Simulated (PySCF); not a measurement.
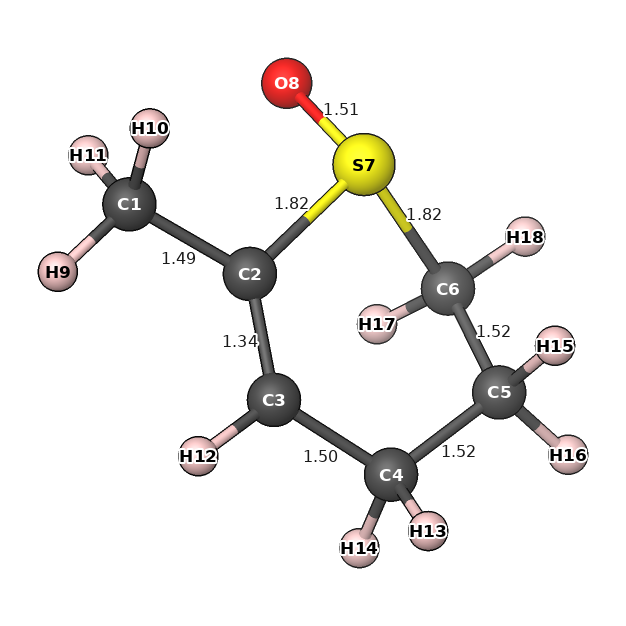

Bond lengths are marked in Å; every bond is drawn as one stick. Computed geometry: PBE0-D3(BJ)/def2-SVP optimisation. No frequency run is at hand to confirm it as a minimum.

Q: Which of the marked bonds are single, double, triple or aromatic?

A: C1–C2 single; C2–C3 double; C2–S7 single; C3–C4 single; C4–C5 single; C5–C6 single; C6–S7 single; S7–O8 double.

Q: Give the structure as SMILES.

A: CC1=CCCC[S@]1=O

Run time: the PBE0-D3(BJ)/def2-SVP geometry optimisation behind this (18 atoms in its input) needed 75 s (wall time) on one thread of AMD EPYC 9R14, with a peak memory of 0.7 GiB. The host was shared with other jobs, which can slow a run.
